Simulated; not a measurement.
**Geometry relaxation of W**

W (I4₁/amd, 2 atoms in the cell), computed with DFT, PBE, all-electron LAPW, scalar-relativistic.

The run did not end well. It belongs to a series of runs on one base structure; here: beta_tin relaxed under pressure, LAPW. Figures and captions count atoms from 1; the log counts them from 0 in places.

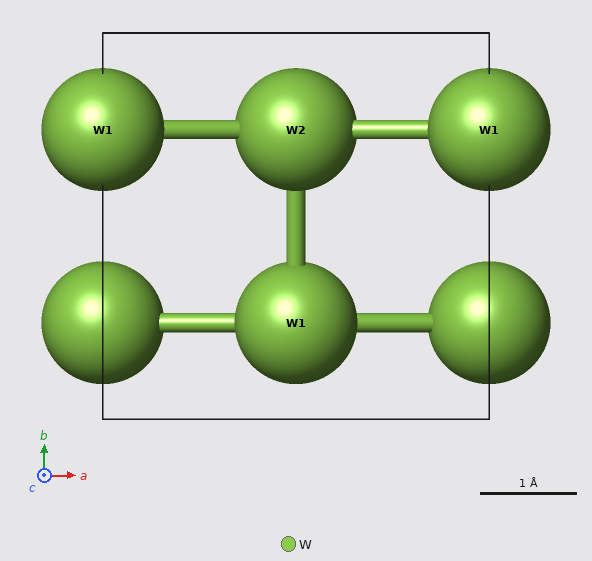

*The input geometry (ball-and-stick view of the cell 2 times as large as that of the calculation, set on its symmetry axes, along the c axis; atoms are numbered from 1 in the order of the input).*

Near neighbours in the crystal (not all of them lie inside the picture): W has 6 W at 2.08 to 2.12 Å.

## Input file
```yaml
crystal:
  lattice:
    - [-2.0162750131, 2.0162750131, 1.0615386268]
    - [2.0162750131, -2.0162750131, 1.0615386268]
    - [2.0162750131, 2.0162750131, -1.0615386268]
  atoms:
    - { symbol: W, position: [-0.375, -0.125, -0.25] }
    - { symbol: W, position: [0.375, 0.125, 0.25] }
kpoints:
  mp_grid: { grid: [20, 20, 20] }
scf:
  occupations: { method: fermi_dirac, width: 0.1 }
hamiltonian:
  xc: pbe
  pseudopotentials: { kind: all_electron, lapw: { basis_error: 0.0005 } }
output:
  forces: true
  stress: true
  eigenvalues: true
relax:
  f_tol: 0.005
  max_steps: 12
  cell: { p_target: 700.0, stress_tol: 0.35 }
```

Command:
```bash
dft run input.yaml --threads 1 --pin off --max-ram 3584MiB --backend cpu --events-out ev --progress --plain --runs-dir out
```

## Log
```
The last accepted step is kept in [file] (removed where the run ends without a failure and the disk answers)
LAPW: plane waves up to 13.308 Å⁻¹, error target 5.0e-4 eV per atom; small_component_spin mean_spin; W in spheres of 1.011 Å, 46 of its electrons in bands, Dirac shells [] (how accurate: hamiltonian.pseudopotentials.lapw.basis_error, Limitations)
Engine: dft, x86_64-unknown-linux-gnu
Pseudopotentials: kind: all_electron
Pseudopotential: W, LAPW, valence charge 46, lapw/all_electron/scalar/gaussian/W, Koelling and Harmon's equation, gaussian nucleus
Functional definition: PBE
  parameter kappa = 0.804
  parameter beta = 0.06672455060314922
  exchange = pbe_x(kappa = kappa, mu = beta*pi^2/3)
  correlation = pbe_c(beta = beta)
Crystal: 2 atoms, lattice volume = 17.262 Å³
Basis set: ecut = 674.780527293942 eV, 693 PW (Γ), FFT grids on a1+a2, a2, a3, exchange–correlation at level 2
Bands: 56, of which v1, the nominal top of the filled ones, is band 46 counted from 1 (45 counted from 0)
Symmetry: 16 space group operations
Space group: I41/amd (ITA 141), of the structure as read, at distance tolerance 2.6e-5 Å
k-points: 641 of 8000
Non-local potential: W, projectors of the file, none
Initial density: superposition of atomic densities (chi_scale 0.1, normalization cell)
Initial wavefunctions: plane waves of lowest kinetic energy (no species holds an atomic orbital)
Functional: x = pbe(κ = 0.804, μ = 0.2195149727645171), c = pbe(β = 0.06672455060314922)
WARN: Davidson cushion dropped: with the persistent Ritz cushion the entry's largest phase would hold 3.62 GiB against the 3.50 GiB of host memory that it is held to; no solve now takes extra bands over from the last
iter 1 solved again at ethr=1.58e-4 eV; its pass at ethr=1.00e-1 eV (dr2=1.45e-1 eV) is discarded
SCF iter   1: F=—  HF=-878381.316529 eV  |F-HF|=—  |Δ(HF+E_count)|=         —  Δρ=4.78e-2  dr2=1.46e-1  ethr=1.58e-4  ⟨swp⟩=2.9  Hψ=213013  notcnv=0
preconditioner: auto → Kerker (q_TF=auto, 3.606 Å⁻¹)  [metal: Δε(μ)=0.018 eV  Ē_g=37.513 eV  σ=0.100 eV  W_gap=0.05  n_scr=16 (ndim 8)  ℏωp=64.4 eV  f_vac=0.000  D(μ)=0.94/eV (n_scr^D=8)]
SCF iter   2: F=—  HF=-878381.094342 eV  |F-HF|=—  |Δ(HF+E_count)|=   2.22e-1  Δρ=3.17e-2  dr2=8.57e-2  ethr=1.58e-4  ⟨swp⟩=2.2  Hψ=102923  notcnv=0  defer=14
SCF iter   3: F=—  HF=-878381.043355 eV  |F-HF|=—  |Δ(HF+E_count)|=   5.10e-2  Δρ=2.32e-2  dr2=4.56e-2  ethr=9.32e-5  ⟨swp⟩=2.0  Hψ=97779  notcnv=0  defer=2
SCF iter   4: F=—  HF=-878381.027922 eV  |F-HF|=—  |Δ(HF+E_count)|=         —  Δρ=6.84e-3  dr2=4.93e-3  ethr=4.96e-5  ⟨swp⟩=2.1  Hψ=98134  notcnv=0  defer=6
the basis was enlarged: its passes take 860.0 KiB over the memory plan, 1 of 1 planned eigensolver slots
iter 5 solved again at ethr=2.73e-7 eV; its pass at ethr=5.35e-6 eV (dr2=2.51e-4 eV) is discarded
SCF iter   5: F=—  HF=-878381.026548 eV  |F-HF|=—  |Δ(HF+E_count)|=   1.37e-3  Δρ=1.33e-3  dr2=2.51e-4  ethr=2.73e-7  ⟨swp⟩=2.0  Hψ=163422  notcnv=0
SCF iter   6: F=—  HF=-878381.026471 eV  |F-HF|=—  |Δ(HF+E_count)|=   7.68e-5  Δρ=3.54e-4  dr2=1.33e-5  ethr=2.73e-7  ⟨swp⟩=2.0  Hψ=97678  notcnv=0
SCF iter   7: F=—  HF=-878381.026471 eV  |F-HF|=—  |Δ(HF+E_count)|=   4.29e-7  Δρ=4.56e-5  dr2=1.85e-7  ethr=1.45e-8  ⟨swp⟩=2.0  Hψ=97697  notcnv=0
SCF iter   8: F=-878381.026471 eV  HF=-878381.026471 eV  |F-HF|=1.40e-9  |Δ(HF+E_count)|=   5.94e-9  Δρ=1.27e-5  dr2=1.25e-8  ethr=2.01e-10  ⟨swp⟩=2.0  Hψ=97678  notcnv=0
the search or the solves at the SCF's close seem to have found levels that the self-consistency loop had missed (the run counts 2). By its estimate they hold under 1e-12 electrons; where the run keeps them, the occupations were computed again with them
SCF 1 converged in 8 iterations: F = -878381.026471 eV  dr2 = 1.25e-8
relax step   1: F+E_penalty+E_count = -878381.02647132 eV  Δ(F+E_penalty+E_count) = +0.000e0 eV  max|allowed force component| = 1.388e-17 eV/Å  Δτ_max = 0.0000 Å  P = +696.528 GPa  Ω = 17.262 Å³  (8 SCF iters, accepted)
Crystal: 2 atoms, lattice volume = 17.176 Å³
Basis set: ecut = 677.0390333765224 eV, 693 PW (Γ), FFT grids on a1+a2, a2, a3, exchange–correlation at level 2
Initial density: handed on by an earlier stage of this run
Initial wavefunctions: those handed on with the density
WARN: Davidson cushion dropped: with the persistent Ritz cushion the entry's largest phase would hold 3.62 GiB against the 3.50 GiB of host memory that it is held to; no solve now takes extra bands over from the last
iter 1 solved again at ethr=1.83e-9 eV; its pass at ethr=1.00e-1 eV (dr2=1.68e-6 eV) is discarded
SCF iter   1: F=—  HF=-878380.647989 eV  |F-HF|=—  |Δ(HF+E_count)|=         —  Δρ=2.67e-4  dr2=6.11e-6  ethr=1.83e-9  ⟨swp⟩=7.1  Hψ=206919  notcnv=2
preconditioner: auto → Kerker (q_TF=auto, 3.609 Å⁻¹)  [metal: Δε(μ)=0.007 eV  Ē_g=38.232 eV  σ=0.100 eV  W_gap=0.02  n_scr=16 (ndim 8)  ℏωp=64.6 eV  f_vac=0.000  D(μ)=0.93/eV (n_scr^D=8)]
SCF iter   2: F=—  HF=-878380.647984 eV  |F-HF|=—  |Δ(HF+E_count)|=   4.42e-6  Δρ=2.09e-4  dr2=4.51e-6  ethr=1.83e-9  ⟨swp⟩=2.4  Hψ=98092  notcnv=0
SCF iter   3: F=—  HF=-878380.647983 eV  |F-HF|=—  |Δ(HF+E_count)|=   1.55e-6  Δρ=1.34e-4  dr2=2.05e-6  ethr=1.83e-9  ⟨swp⟩=2.0  Hψ=97673  notcnv=0
SCF iter   4: F=—  HF=-878380.647982 eV  |F-HF|=—  |Δ(HF+E_count)|=   5.00e-7  Δρ=4.70e-5  dr2=3.24e-7  ethr=1.83e-9  ⟨swp⟩=2.0  Hψ=97673  notcnv=0
iter 5 solved again at ethr=1.87e-11 eV; its pass at ethr=3.52e-10 eV (dr2=1.72e-8 eV) is discarded
SCF iter   5: F=-878380.647982 eV  HF=-878380.647982 eV  |F-HF|=9.08e-9  |Δ(HF+E_count)|=   1.82e-8  Δρ=1.14e-5  dr2=1.72e-8  ethr=1.87e-11  ⟨swp⟩=2.0  Hψ=163296  notcnv=0
SCF 2 converged in 5 iterations: F = -878380.647982 eV  dr2 = 1.72e-8
relax step   2: F+E_penalty+E_count = -878380.64798223 eV  Δ(F+E_penalty+E_count) = +3.785e-1 eV  max|allowed force component| = 6.939e-18 eV/Å  Δτ_max = 0.0000 Å  P = +708.811 GPa  Ω = 17.176 Å³  (5 SCF iters, rejected (line search))
Crystal: 2 atoms, lattice volume = 17.238 Å³
Basis set: ecut = 675.4211004962726 eV, 693 PW (Γ), FFT grids on a1+a2, a2, a3, exchange–correlation at level 2
WARN: Davidson cushion dropped: with the persistent Ritz cushion the entry's largest phase would hold 3.62 GiB against the 3.50 GiB of host memory that it is held to; no solve now takes extra bands over from the last
iter 1 solved again at ethr=8.05e-10 eV; its pass at ethr=1.00e-1 eV (dr2=7.41e-7 eV) is discarded
SCF iter   1: F=—  HF=-878380.919482 eV  |F-HF|=—  |Δ(HF+E_count)|=         —  Δρ=1.81e-4  dr2=2.61e-6  ethr=8.05e-10  ⟨swp⟩=7.8  Hψ=208334  notcnv=4
preconditioner: auto → Kerker (q_TF=auto, 3.607 Å⁻¹)  [metal: Δε(μ)=0.008 eV  Ē_g=38.186 eV  σ=0.100 eV  W_gap=0.02  n_scr=16 (ndim 8)  ℏωp=64.5 eV  f_vac=0.000  D(μ)=0.93/eV (n_scr^D=8)]
SCF iter   2: F=—  HF=-878380.919480 eV  |F-HF|=—  |Δ(HF+E_count)|=   2.12e-6  Δρ=1.42e-4  dr2=1.98e-6  ethr=8.05e-10  ⟨swp⟩=2.7  Hψ=98454  notcnv=0
SCF iter   3: F=—  HF=-878380.919479 eV  |F-HF|=—  |Δ(HF+E_count)|=   6.28e-7  Δρ=9.03e-5  dr2=8.95e-7  ethr=8.05e-10  ⟨swp⟩=2.0  Hψ=97674  notcnv=0
SCF iter   4: F=—  HF=-878380.919479 eV  |F-HF|=—  |Δ(HF+E_count)|=   1.88e-7  Δρ=3.24e-5  dr2=1.51e-7  ethr=8.05e-10  ⟨swp⟩=2.0  Hψ=97674  notcnv=0
iter 5 solved again at ethr=9.98e-12 eV; its pass at ethr=1.65e-10 eV (dr2=9.18e-9 eV) is discarded
SCF iter   5: F=-878380.919479 eV  HF=-878380.919479 eV  |F-HF|=3.03e-9  |Δ(HF+E_count)|=   1.29e-8  Δρ=8.21e-6  dr2=9.18e-9  ethr=1.17e-11 (applied; sched 9.98e-12)  ⟨swp⟩=2.0  Hψ=163298  notcnv=0
SCF 3 converged in 5 iterations: F = -878380.919479 eV  dr2 = 9.18e-9
relax step   3: F+E_penalty+E_count = -878380.91947927 eV  Δ(F+E_penalty+E_count) = +1.070e-1 eV  max|allowed force component| = 2.776e-17 eV/Å  Δτ_max = 0.0000 Å  P = +699.994 GPa  Ω = 17.238 Å³  (5 SCF iters, accepted)
```

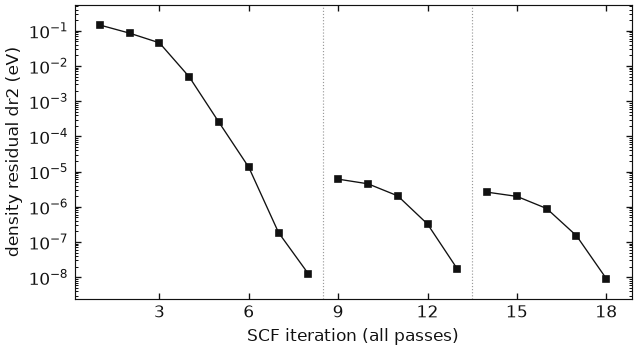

*Convergence of the self-consistent field: density residual dr2 against the SCF iteration. The dotted lines part the SCF passes of the relaxation: geometry steps, rejected trials and re-solves on a re-selected basis.*

The passes take 8, 5 and 5 iterations.

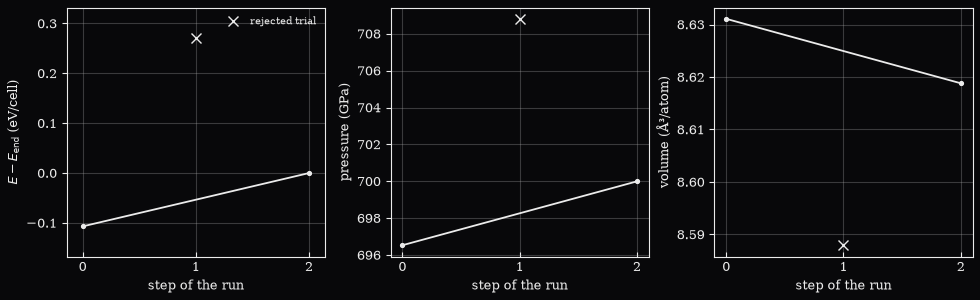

*Progress of the relaxation, step by step (the first geometry is step 0 here and step 1 in the log).*

The run was cut off at its time limit before the relaxation converged, so the last structure is only a point on the way. The atoms keep their places relative to the cell (all moves are under 0.005 Å). Cell: a = b 4.033 → 4.031 Å (0.0 %), c 2.123 → 2.122 Å (−0.1 %). Volume −0.1 %. The space group stays I4_1/amd (No. 141). Over 2 geometry steps the energy rises by 0.107 eV per cell of the calculation. All forces vanish by symmetry, so only the cell relaxes. Pressure: 696.53 GPa at the start and 699.99 GPa at the end. The line search rejected the trial step at point 1 (counted from 0) and went back. (Atoms are counted from 1 in the order of the input.)

```
WARN: Davidson cushion dropped: with the persistent Ritz cushion the entry's largest phase would hold 3.59 GiB against the 3.50 GiB of host memory that it is held to; no solve now takes extra bands over from the last
```

## Trajectory as extended XYZ (Å, eV, eV/Å), 3 frames, from step=1 to step=3
```
2
Lattice="-2.0163 2.0163 1.0615 2.0163 -2.0163 1.0615 2.0163 2.0163 -1.0615" Properties=species:S:1:pos:R:3:forces:R:3 step=1 energy=-878381.02647 pressure_GPa=696.53
W     0.0000   -1.0081   -0.2654    0.0000   0.0000   0.0000
W     0.0000    1.0081    0.2654    0.0000   0.0000   0.0000
2
Lattice="-2.0130 2.0130 1.0597 2.0130 -2.0130 1.0597 2.0130 2.0130 -1.0597" Properties=species:S:1:pos:R:3:forces:R:3 step=2 energy=-878380.64798 pressure_GPa=708.81 accepted=F
W     0.0000   -1.0065   -0.2649    0.0000   0.0000   0.0000
W     0.0000    1.0065    0.2649    0.0000   0.0000   0.0000
2
Lattice="-2.0154 2.0154 1.0609 2.0154 -2.0154 1.0609 2.0154 2.0154 -1.0609" Properties=species:S:1:pos:R:3:forces:R:3 step=3 energy=-878380.91948 pressure_GPa=699.99
W     0.0000   -1.0077   -0.2652    0.0000   0.0000   0.0000
W     0.0000    1.0077    0.2652    0.0000   0.0000   0.0000
```

## What the run reported

```tsv
quantity	value
outcome	stopped at the time limit
space group (tolerance 0.01 Å)	I4₁/amd (141)
final cell	a = 3.041 Å, b = 3.041 Å, c = 3.041 Å, α = 96.99°, β = 96.99°, γ = 139.17°
hardware	1 thread of Intel Xeon (Sapphire Rapids), 64 GiB of memory available, shared host
wall time	13 min
peak memory	3.2 GiB
```

## Diagnosis

The run was cut off by its time limit, so the output is incomplete.
